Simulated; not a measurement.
# C5H10O (SMILES CCCC(C)=O): a chain of runs, part 2 of 2

### Step 4. A structure relaxation at HF/3-21G (run 5)

molecule.yaml reads:

```yaml
crystal:
  periodic: [false, false, false]
  atoms:
    - {symbol: C, position_ang: [-0.554370, 1.791640, 0.172880]}
    - {symbol: C, position_ang: [-0.968650, 0.532300, -0.569370]}
    - {symbol: C, position_ang: [0.223760, -0.267360, -1.090970]}
    - {symbol: C, position_ang: [1.148180, -0.765900, -0.004170]}
    - {symbol: C, position_ang: [0.536060, -1.611660, 1.083050]}
    - {symbol: O, position_ang: [2.325280, -0.500640, -0.004250]}
    - {symbol: H, position_ang: [-1.425360, 2.352640, 0.517910]}
    - {symbol: H, position_ang: [0.060420, 1.561900, 1.047690]}
    - {symbol: H, position_ang: [0.035570, 2.448760, -0.471150]}
    - {symbol: H, position_ang: [-1.585170, -0.099570, 0.078090]}
    - {symbol: H, position_ang: [-1.602870, 0.798330, -1.420040]}
    - {symbol: H, position_ang: [-0.139370, -1.143150, -1.642430]}
    - {symbol: H, position_ang: [0.823220, 0.334760, -1.777260]}
    - {symbol: H, position_ang: [1.323700, -2.078310, 1.671700]}
    - {symbol: H, position_ang: [-0.070470, -0.981680, 1.740710]}
    - {symbol: H, position_ang: [-0.129930, -2.372080, 0.667610]}
basis:
  gaussian:
    orbitals: 3-21G.json
magnetization:
  spin_polarized: false
hamiltonian:
  xc: hf
relax:
  f_tol: 0.002
output:
  orbitals: {seedname: orbitals}
```

The basis set 3-21G is read from a file made from the Basis Set Exchange's data (not shown).

The run is started by

```console
$ dft run molecule.yaml --threads 1 --pin off --max-ram 3480MiB --events-out events.jsonl --progress --plain --runs-dir runs
```

The program printed:

```text
Warning: RAYON_NUM_THREADS=1 ignored (pool sized by the plan → 1); use --threads N
The last accepted step is kept in runs//last_step.txt (removed where the run ends without a failure and the disk answers)
Functional definition: HF
  name "HF"
  exchange = exact_x
  correlation = 0
1001 factors; integrals over basis functions are off by at most 4.5e-4 eV
mean field evaluation 1: about -7302.8793 eV, gradient 3.9e1 eV
mean field evaluation 2: about -7303.2220 eV, gradient 3.9e1 eV
mean field evaluation 4: about -7306.8195 eV, gradient 4.2e0 eV
mean field evaluation 8: about -7306.8973 eV, gradient 5.4e-1 eV
mean field -7306.89960306 eV, -268.5236076182 hartree, gradient 3.5e-5 eV, S^2 0.000000; 0 other end points of the search recorded, 0 dependent functions left out
the calculation of the forces begins
reference -7306.89960306 eV, -268.5236076182 hartree; 24, 24 occupied and 50, 50 virtual orbitals, 1001 factors
relax step   1: F+E_penalty+E_count = -7306.89960306 eV  Δ(F+E_penalty+E_count) = +0.000e0 eV  max|allowed force component| = 8.919e-1 eV/Å  Δτ_max = 0.0000 Å  (39 SCF iters, accepted)
these checks for a lower state are left out or cut short: starts, cluster_reference, orbital_swaps, neighbouring_geometries, increment
1001 factors; integrals over basis functions are off by at most 4.6e-4 eV
mean field evaluation 16: about -7306.9250 eV, gradient 7.5e-1 eV
mean field -7306.92642535 eV, -268.5245933190 hartree, gradient 2.8e-5 eV, S^2 0.000000; 0 other end points of the search recorded, 0 dependent functions left out
the calculation of the forces begins
reference -7306.92642535 eV, -268.5245933190 hartree; 24, 24 occupied and 50, 50 virtual orbitals, 1001 factors
relax step   2: F+E_penalty+E_count = -7306.92642535 eV  Δ(F+E_penalty+E_count) = -2.682e-2 eV  max|allowed force component| = 3.620e-1 eV/Å  Δτ_max = 0.0456 Å  (35 SCF iters, accepted)
these checks for a lower state are left out or cut short: starts, cluster_reference, orbital_swaps, neighbouring_geometries, increment
1001 factors; integrals over basis functions are off by at most 4.6e-4 eV
mean field -7306.92995319 eV, -268.5247229649 hartree, gradient 2.8e-5 eV, S^2 0.000000; 0 other end points of the search recorded, 0 dependent functions left out
the calculation of the forces begins
reference -7306.92995319 eV, -268.5247229649 hartree; 24, 24 occupied and 50, 50 virtual orbitals, 1001 factors
relax step   3: F+E_penalty+E_count = -7306.92995319 eV  Δ(F+E_penalty+E_count) = -3.528e-3 eV  max|allowed force component| = 3.115e-1 eV/Å  Δτ_max = 0.0303 Å  (37 SCF iters, accepted)
[... from here on, the SCF cycles and remarks between the steps are left out ...]
relax step   4: F+E_penalty+E_count = -7306.93310924 eV  Δ(F+E_penalty+E_count) = -3.156e-3 eV  max|allowed force component| = 1.146e-1 eV/Å  Δτ_max = 0.0157 Å  (37 SCF iters, accepted)
relax step   5: F+E_penalty+E_count = -7306.93402823 eV  Δ(F+E_penalty+E_count) = -9.190e-4 eV  max|allowed force component| = 1.156e-1 eV/Å  Δτ_max = 0.0335 Å  (37 SCF iters, accepted)
relax step   6: F+E_penalty+E_count = -7306.93498586 eV  Δ(F+E_penalty+E_count) = -9.576e-4 eV  max|allowed force component| = 9.046e-2 eV/Å  Δτ_max = 0.0349 Å  (37 SCF iters, accepted)
relax step   7: F+E_penalty+E_count = -7306.93560286 eV  Δ(F+E_penalty+E_count) = -6.170e-4 eV  max|allowed force component| = 3.233e-1 eV/Å  Δτ_max = 0.1232 Å  (37 SCF iters, accepted)
relax step   8: F+E_penalty+E_count = -7306.93643931 eV  Δ(F+E_penalty+E_count) = -8.364e-4 eV  max|allowed force component| = 1.350e-1 eV/Å  Δτ_max = 0.0283 Å  (37 SCF iters, accepted)
relax step   9: F+E_penalty+E_count = -7306.93701288 eV  Δ(F+E_penalty+E_count) = -5.736e-4 eV  max|allowed force component| = 4.728e-2 eV/Å  Δτ_max = 0.0200 Å  (38 SCF iters, accepted)
relax step  10: F+E_penalty+E_count = -7306.93729360 eV  Δ(F+E_penalty+E_count) = -2.807e-4 eV  max|allowed force component| = 1.448e-1 eV/Å  Δτ_max = 0.0490 Å  (36 SCF iters, accepted)
relax step  11: F+E_penalty+E_count = -7306.93726175 eV  Δ(F+E_penalty+E_count) = +3.185e-5 eV  max|allowed force component| = 3.017e-1 eV/Å  Δτ_max = 0.0680 Å  (36 SCF iters, rejected (line search))
relax step  12: F+E_penalty+E_count = -7306.93809120 eV  Δ(F+E_penalty+E_count) = -7.976e-4 eV  max|allowed force component| = 1.173e-2 eV/Å  Δτ_max = 0.0301 Å  (37 SCF iters, accepted)
relax step  13: F+E_penalty+E_count = -7306.93874831 eV  Δ(F+E_penalty+E_count) = -6.571e-4 eV  max|allowed force component| = 5.843e-2 eV/Å  Δτ_max = 0.0751 Å  (36 SCF iters, accepted)
relax step  14: F+E_penalty+E_count = -7306.93913218 eV  Δ(F+E_penalty+E_count) = -3.839e-4 eV  max|allowed force component| = 1.152e-1 eV/Å  Δτ_max = 0.0615 Å  (37 SCF iters, accepted)
relax step  15: F+E_penalty+E_count = -7306.93987693 eV  Δ(F+E_penalty+E_count) = -7.447e-4 eV  max|allowed force component| = 1.062e-1 eV/Å  Δτ_max = 0.0266 Å  (37 SCF iters, accepted)
relax step  16: F+E_penalty+E_count = -7306.94132843 eV  Δ(F+E_penalty+E_count) = -1.451e-3 eV  max|allowed force component| = 1.644e-1 eV/Å  Δτ_max = 0.1032 Å  (36 SCF iters, accepted)
relax step  17: F+E_penalty+E_count = -7306.94264712 eV  Δ(F+E_penalty+E_count) = -1.319e-3 eV  max|allowed force component| = 1.565e-1 eV/Å  Δτ_max = 0.0432 Å  (37 SCF iters, accepted)
relax step  18: F+E_penalty+E_count = -7306.93981453 eV  Δ(F+E_penalty+E_count) = +2.833e-3 eV  max|allowed force component| = 4.199e-1 eV/Å  Δτ_max = 0.1915 Å  (37 SCF iters, rejected (line search))
relax step  19: F+E_penalty+E_count = -7306.94643829 eV  Δ(F+E_penalty+E_count) = -3.791e-3 eV  max|allowed force component| = 2.768e-2 eV/Å  Δτ_max = 0.0958 Å  (36 SCF iters, accepted)
relax step  20: F+E_penalty+E_count = -7306.94903806 eV  Δ(F+E_penalty+E_count) = -2.600e-3 eV  max|allowed force component| = 9.364e-2 eV/Å  Δτ_max = 0.0975 Å  (36 SCF iters, accepted)
relax step  21: F+E_penalty+E_count = -7306.94691776 eV  Δ(F+E_penalty+E_count) = +2.120e-3 eV  max|allowed force component| = 3.207e-1 eV/Å  Δτ_max = 0.1456 Å  (37 SCF iters, rejected (line search))
relax step  22: F+E_penalty+E_count = -7306.95196984 eV  Δ(F+E_penalty+E_count) = -2.932e-3 eV  max|allowed force component| = 2.844e-2 eV/Å  Δτ_max = 0.0728 Å  (37 SCF iters, accepted)
relax step  23: F+E_penalty+E_count = -7306.95395007 eV  Δ(F+E_penalty+E_count) = -1.980e-3 eV  max|allowed force component| = 9.079e-2 eV/Å  Δτ_max = 0.0731 Å  (37 SCF iters, accepted)
relax step  24: F+E_penalty+E_count = -7306.95539313 eV  Δ(F+E_penalty+E_count) = -1.443e-3 eV  max|allowed force component| = 1.695e-1 eV/Å  Δτ_max = 0.1079 Å  (35 SCF iters, accepted)
relax step  25: F+E_penalty+E_count = -7306.95669549 eV  Δ(F+E_penalty+E_count) = -1.302e-3 eV  max|allowed force component| = 1.859e-1 eV/Å  Δτ_max = 0.0427 Å  (37 SCF iters, accepted)
relax step  26: F+E_penalty+E_count = -7306.95800653 eV  Δ(F+E_penalty+E_count) = -1.311e-3 eV  max|allowed force component| = 9.135e-2 eV/Å  Δτ_max = 0.0138 Å  (38 SCF iters, accepted)
relax step  27: F+E_penalty+E_count = -7306.95896601 eV  Δ(F+E_penalty+E_count) = -9.595e-4 eV  max|allowed force component| = 2.566e-2 eV/Å  Δτ_max = 0.0454 Å  (37 SCF iters, accepted)
relax step  28: F+E_penalty+E_count = -7306.95936855 eV  Δ(F+E_penalty+E_count) = -4.025e-4 eV  max|allowed force component| = 3.765e-2 eV/Å  Δτ_max = 0.0515 Å  (37 SCF iters, accepted)
relax step  29: F+E_penalty+E_count = -7306.95943295 eV  Δ(F+E_penalty+E_count) = -6.440e-5 eV  max|allowed force component| = 1.669e-2 eV/Å  Δτ_max = 0.0199 Å  (37 SCF iters, accepted)
relax step  30: F+E_penalty+E_count = -7306.95944413 eV  Δ(F+E_penalty+E_count) = -1.118e-5 eV  max|allowed force component| = 4.547e-3 eV/Å  Δτ_max = 0.0036 Å  (38 SCF iters, accepted)
relax step  31: F+E_penalty+E_count = -7306.95944965 eV  Δ(F+E_penalty+E_count) = -5.515e-6 eV  max|allowed force component| = 6.630e-3 eV/Å  Δτ_max = 0.0030 Å  (38 SCF iters, accepted)
relax step  32: F+E_penalty+E_count = -7306.95945063 eV  Δ(F+E_penalty+E_count) = -9.788e-7 eV  max|allowed force component| = 1.353e-2 eV/Å  Δτ_max = 0.0044 Å  (38 SCF iters, accepted)
relax step  33: F+E_penalty+E_count = -7306.95945212 eV  Δ(F+E_penalty+E_count) = -1.490e-6 eV  max|allowed force component| = 7.571e-3 eV/Å  Δτ_max = 0.0035 Å  (38 SCF iters, accepted)
relax step  34: F+E_penalty+E_count = -7306.95945524 eV  Δ(F+E_penalty+E_count) = -3.121e-6 eV  max|allowed force component| = 2.014e-3 eV/Å  Δτ_max = 0.0017 Å  (38 SCF iters, accepted)
these checks for a lower state are left out or cut short: starts, cluster_reference, orbital_swaps, neighbouring_geometries, increment
1002 factors; integrals over basis functions are off by at most 4.6e-4 eV
mean field -7306.95945541 eV, -268.5258071514 hartree, gradient 2.7e-5 eV, S^2 0.000000; 0 other end points of the search recorded, 0 dependent functions left out
the calculation of the forces begins
reference -7306.95945541 eV, -268.5258071514 hartree; 24, 24 occupied and 50, 50 virtual orbitals, 1002 factors
relax step  35: F+E_penalty+E_count = -7306.95945541 eV  Δ(F+E_penalty+E_count) = -1.726e-7 eV  max|allowed force component| = 1.339e-3 eV/Å  Δτ_max = 0.0004 Å  (38 SCF iters, accepted)
1002 factors; integrals over basis functions are off by at most 4.6e-4 eV
mean field evaluation 256: about -7306.9595 eV, gradient 3.3e-3 eV
mean field -7306.95945541 eV, -268.5258071514 hartree, gradient 2.7e-5 eV, S^2 0.000000; 1 other end points of the search recorded, 0 dependent functions left out
the calculation of the forces begins
reference -7306.95945541 eV, -268.5258071514 hartree; 24, 24 occupied and 50, 50 virtual orbitals, 1002 factors
Total energy: -7306.95945541 eV, -268.5258071514 hartree
Atom 0 at    -0.423723     2.049828    -0.049940 Å, force    -0.000065     0.000180    -0.000026 eV/Å
Atom 1 at    -1.002282     0.670293    -0.416687 Å, force    -0.000200     0.000253     0.000120 eV/Å
Atom 2 at     0.100556    -0.301561    -0.920529 Å, force     0.000511    -0.000626     0.000594 eV/Å
Atom 3 at     0.999589    -0.708957     0.228615 Å, force    -0.000323     0.001202    -0.001339 eV/Å
Atom 4 at     0.603774    -1.983775     0.943757 Å, force     0.000178    -0.001193     0.000125 eV/Å
Atom 5 at     1.952636    -0.041581     0.573453 Å, force    -0.000267    -0.000612     0.000475 eV/Å
Atom 6 at    -1.189136     2.684524     0.382136 Å, force     0.000101    -0.000004    -0.000035 eV/Å
Atom 7 at     0.388960     1.950810     0.656725 Å, force    -0.000038    -0.000077    -0.000050 eV/Å
Atom 8 at    -0.036941     2.539541    -0.936911 Å, force    -0.000082    -0.000054     0.000083 eV/Å
Atom 9 at    -1.504283     0.236688     0.442548 Å, force     0.000075     0.000033    -0.000054 eV/Å
Atom 10 at    -1.746194     0.783178    -1.197105 Å, force     0.000047    -0.000067     0.000007 eV/Å
Atom 11 at    -0.357100    -1.178419    -1.361297 Å, force     0.000104     0.000047    -0.000054 eV/Å
Atom 12 at     0.696162     0.202932    -1.670848 Å, force    -0.000071     0.000084    -0.000111 eV/Å
Atom 13 at     1.204516    -2.107922     1.832976 Å, force    -0.000026     0.000193    -0.000075 eV/Å
Atom 14 at    -0.447509    -1.963361     1.208776 Å, force     0.000282     0.000086    -0.000041 eV/Å
Atom 15 at     0.760975    -2.832240     0.284331 Å, force    -0.000227     0.000553     0.000381 eV/Å
Dipole moment:    -0.520348    -0.309643    -0.175264 e Å
```

It took 38 s on 1 thread of Arm Neoverse V2, shared host; peak memory 0.15 GiB.

The path in brief:

| step | energy from the first frame kept (eV) | largest force (eV/Å) |
| --- | --- | --- |
| 1 | 0.0000 | 0.9736 |
| 3 | -0.0303 | 0.3659 |
| 5 | -0.0344 | 0.1161 |
| 7 | -0.0360 | 0.3408 |
| 9 | -0.0374 | 0.0630 |
| 11 | -0.0377 | 0.3161 |
| 13 | -0.0391 | 0.0803 |
| 15 | -0.0403 | 0.1388 |
| 17 | -0.0430 | 0.2000 |
| 19 | -0.0468 | 0.0341 |
| 21 | -0.0473 | 0.3971 |
| 23 | -0.0543 | 0.1024 |
| 25 | -0.0571 | 0.1965 |
| 27 | -0.0594 | 0.0261 |
| 29 | -0.0598 | 0.0201 |
| 31 | -0.0598 | 0.0077 |
| 33 | -0.0598 | 0.0093 |
| 35 | -0.0599 | 0.0018 |

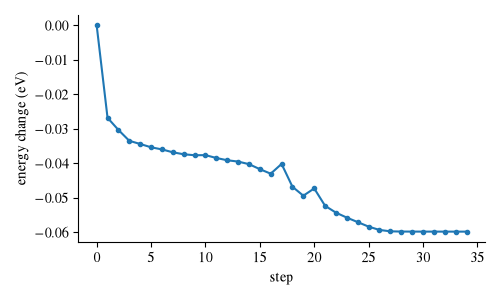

Energy along the run.

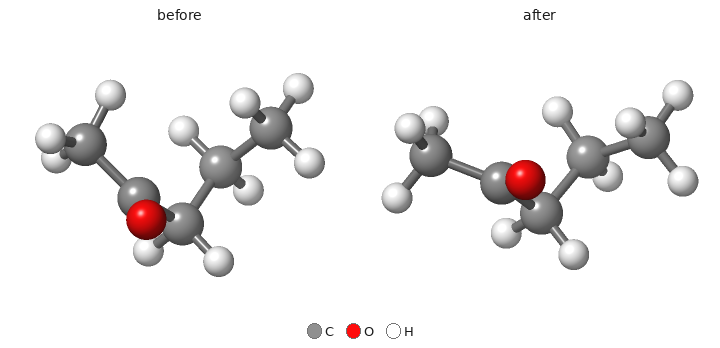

Before and after, at one scale.

After the run. Bond lengths: C1–C2 1.540 Å, C2–C3 1.554 Å, C3–C4 1.515 Å, C4–C5 1.514 Å, C4–O6 1.214 Å, C1–H7 1.084 Å, C1–H8 1.081 Å, C1–H9 1.084 Å, C2–H10 1.085 Å, C2–H11 1.084 Å, C3–H12 1.083 Å, C3–H13 1.083 Å, C5–H14 1.080 Å, C5–H15 1.084 Å, C5–H16 1.086 Å. Some angles: C1–C2–C3 111.8°, C2–C3–C4 110.1°, C3–C4–C5 115.4°, C3–C4–O6 122.3°, C5–C4–O6 122.3°, C1–C2–H10 110.1°, C1–C2–H11 109.6°, C3–C2–H10 109.6°, C3–C2–H11 108.6°, C2–C1–H7 110.7°.

Runs 6 to 7 aren't shown in full; the table further down has their settings and results.

### Step 5. The harmonic vibrations at HF/6-31G(d) (Cartesian functions) (run 8)

molecule.yaml reads:

```yaml
crystal:
  periodic: [false, false, false]
  atoms:
    - symbol: C
      position_ang: [-0.548248, 1.860876, 0.133988]
    - symbol: C
      position_ang: [-0.978703, 0.566387, -0.556931]
    - symbol: C
      position_ang: [0.202710, -0.277136, -1.063532]
    - symbol: C
      position_ang: [1.133124, -0.760590, 0.035058]
    - symbol: C
      position_ang: [0.563376, -1.705022, 1.075009]
    - symbol: O
      position_ang: [2.272793, -0.410003, 0.082389]
    - symbol: H
      position_ang: [-1.413414, 2.438703, 0.442686]
    - symbol: H
      position_ang: [0.051912, 1.667629, 1.017939]
    - symbol: H
      position_ang: [0.045423, 2.477945, -0.533090]
    - symbol: H
      position_ang: [-1.596541, -0.023514, 0.114702]
    - symbol: H
      position_ang: [-1.607133, 0.806940, -1.409078]
    - symbol: H
      position_ang: [-0.181661, -1.147407, -1.591488]
    - symbol: H
      position_ang: [0.801391, 0.297194, -1.760456]
    - symbol: H
      position_ang: [1.371929, -2.134949, 1.649861]
    - symbol: H
      position_ang: [-0.094237, -1.163401, 1.748881]
    - symbol: H
      position_ang: [-0.022720, -2.493672, 0.614061]
basis:
  gaussian: {orbitals: "6-31G*"}
total_charge: 0
hamiltonian: {xc: hf}
phonons: {temperatures: {t_min: 298.15, t_max: 298.15, t_step: 1}}
```

The run is started by

```console
$ dft run molecule.yaml --threads 1 --pin off --max-ram 3480MiB --events-out events.jsonl --progress --plain --runs-dir runs
```

The program printed, cut to the lines that bear on the results:

```text
Warning: RAYON_NUM_THREADS=1 ignored (pool sized by the plan → 1); use --threads N
[... 2 set-up lines as earlier in the session ...]
[...]
1305 factors; integrals over basis functions are off by at most 3.4e-4 eV
[...]
mean field -7347.88118757 eV, -270.0296530706 hartree, gradient 1.5e-5 eV, S^2 0.000000; 0 other end points of the search recorded, 0 dependent functions left out
[...]
reference -7347.88118757 eV, -270.0296530706 hartree; 24, 24 occupied and 86, 86 virtual orbitals, 1305 factors
[...]
1305 factors; integrals over basis functions are off by at most 3.4e-4 eV
[...]
mean field -7347.88099062 eV, -270.0296458326 hartree, gradient 1.9e-6 eV, S^2 0.000000; 0 other end points of the search recorded, 0 dependent functions left out
[...]
reference -7347.88099062 eV, -270.0296458326 hartree; 24, 24 occupied and 86, 86 virtual orbitals, 1305 factors
[...]
1305 factors; integrals over basis functions are off by at most 3.4e-4 eV
[...]
Atom 6 at    -1.413414     2.438703     0.442686 Å, force     0.000105    -0.000019     0.000134 eV/Å
Atom 7 at     0.051912     1.667629     1.017939 Å, force    -0.000013     0.000028    -0.000042 eV/Å
Atom 8 at     0.045423     2.477945    -0.533090 Å, force    -0.000117    -0.000247     0.000060 eV/Å
Atom 9 at    -1.596541    -0.023514     0.114702 Å, force    -0.000023     0.000171    -0.000007 eV/Å
Atom 10 at    -1.607133     0.806940    -1.409078 Å, force     0.000052     0.000141    -0.000060 eV/Å
Atom 11 at    -0.181661    -1.147407    -1.591488 Å, force     0.000033    -0.000029     0.000085 eV/Å
Atom 12 at     0.801391     0.297194    -1.760456 Å, force    -0.000024    -0.000075     0.000098 eV/Å
Atom 13 at     1.371929    -2.134949     1.649861 Å, force    -0.000777     0.000577    -0.000530 eV/Å
Atom 14 at    -0.094237    -1.163401     1.748881 Å, force     0.001091    -0.000956    -0.000985 eV/Å
Atom 15 at    -0.022720    -2.493672     0.614061 Å, force     0.001032     0.001386     0.000773 eV/Å
Dipole moment:    -0.642381    -0.140877    -0.026879 e Å
[...]
```

Wall time 3.7 min (1 thread of Arm Neoverse V2, shared host); peak memory 0.24 GiB.

### Step 6. Overview of the runs

| run | level | task | walk f tol | partner | energy (Eh) | dipole moment (D) | wall time |
| --- | --- | --- | --- | --- | --- | --- | --- |
| 1 | HF/STO-3G | optimise | 0.002 | base | -266.694812 | 1.93 | 26 s |
| 2 | HF/STO-3G | frequencies | – | base | -266.694813 | 1.93 | 85 s |
| 3 | UHF/STO-3G | energy | – | cation | -266.481967 | – | 0.52 s |
| 4 | UHF/STO-3G | optimise | – | cation | -266.494588 | – | 28 s |
| 5 | HF/3-21G | optimise | 0.002 | base | -268.525807 | 3.03 | 38 s |
| 6 | HF/3-21G | frequencies | – | base | -268.525805 | 3.03 | 87 s |
| 7 | HF/6-31G* (Cartesian functions) | optimise | 0.002 | base | -270.029653 | 3.16 | 51 s |
| 8 | HF/6-31G* (Cartesian functions) | frequencies | – | base | -270.029653 | 3.16 | 3.7 min |

### Step 7. Outcome

What follows sums up all 2 parts.

| quantity | value |
| --- | --- |
| run 8, HF/6-31G*: total energy | -270.02965 Eh |
| run 8, HF/6-31G*: dipole moment | 3.16 D |
| run 8, HF/6-31G*: largest force on an atom | 0.002 eV/Å |
| run 8, HF/6-31G*: lowest harmonic wavenumber | 36 cm⁻¹ |
| run 8, HF/6-31G*: highest harmonic wavenumber | 3320 cm⁻¹ |
| run 8, HF/6-31G*: zero-point energy | 398.2 kJ/mol |
| vertical ionisation energy (to the doublet cation) | 5.792 eV |
| adiabatic ionisation energy (to the doublet cation, no zero-point term) | 5.448 eV |

**Reading.** The vertical ionisation energy comes to 5.79 eV (559 kJ/mol). In a minimal basis such a difference can be off by several eV, whatever the method. The adiabatic ionisation energy (to the doublet cation, no zero-point term) is 5.45 eV (126 kcal/mol). In runs 1, 2, 3, 4 the basis is minimal, so the values are rough. All runs together took 8.9 min, the longest 3.7 min.
